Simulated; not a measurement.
# Transmission over the surface Brillouin zone: Al/LiH/Al

Electrons pass Al/LiH/Al along the stacking direction (PBE). Each point is one wave vector in the plane, which is kept on the way through; one spin is counted, at the Fermi level. The mesh has 18 × 18 points. The parts are Al fcc (111), LiH rock salt (111) and Al fcc (111). The barrier has eight atomic layers.

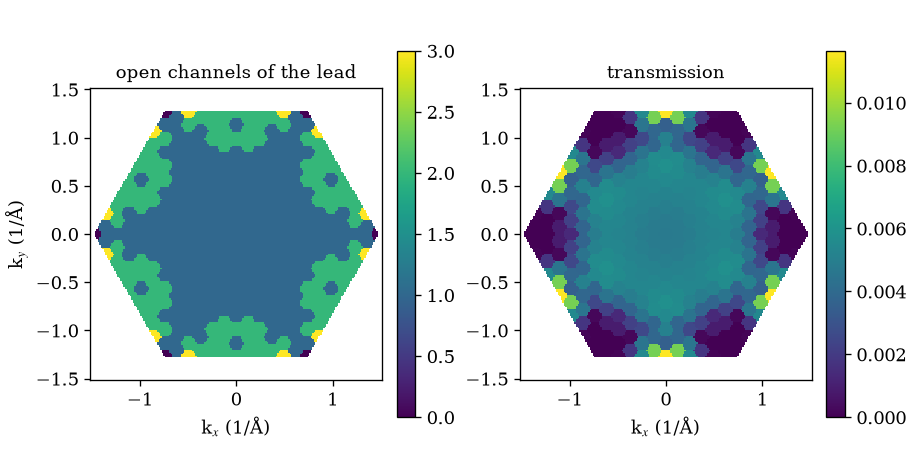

Averaged over the zone the lead offers 1.34 channels a cell and 0.0038 passes, 0.29 %. PBE makes the gap of a barrier too small, which as a rule lets too much through.

Unless a measurement is named, the values are calculated.

Run time: 56 s on 4 threads of Arm Neoverse V2, shared host (SCF, transmission and DOS, PBE, LiAl4H, 24 atoms, k-mesh 12×12×1, cutoff 420 eV).
